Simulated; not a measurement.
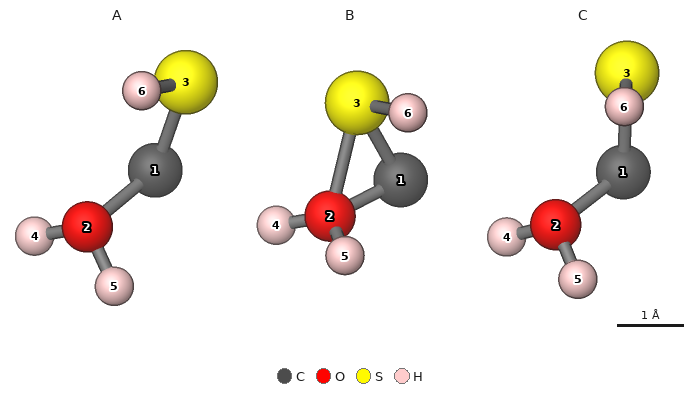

3 geometries from one relaxation of CH3OS (charge +1), in shuffled order. A ball-and-stick model, seen from a free direction.

It is one of the separated reactants of a reaction.

Method: RKS PBE-D4/def2-SVP. Set-up: force threshold 0.03 eV/Å; at most 250 steps.

> Put them in the order of the run, from the start to the converged end.

B, C, A. They are steps 0, 4, 11, at +683.8 kJ/mol, +57.5 kJ/mol relative to the last. The atom that moves furthest after the best rigid fit is S3 (0.99 Å). By element the largest moves are S 0.99 Å, H 0.63 Å, O 0.34 Å, C 0.24 Å. Among the contacts that change: O2–S3 1.787 → 2.662 Å, C1–O2 1.399 → 1.651 Å, O2–H4 0.970 → 0.995 Å, S3–H6 1.362 → 1.387 Å. Bond angles that change, for instance: O2–C1–S3 71.3° → 106.6°, H4–O2–H5 119.8° → 103.9°, C1–O2–H4 116.2° → 104.3°. Groups turn about C1–S3 by about 90°. The energy falls by 683.8 kJ/mol in 11 geometry steps. The largest force component goes from 12 to 0.011 eV/Å.

The run behind this (6 atoms in its input) took 7 s on 2 threads of AMD EPYC 9B14. Command: `dft run in.yaml --threads 2 --pin off --events-out ev --progress --plain --max-ram 4352MiB`. The host was shared, so the time is rough. The program was a development build.
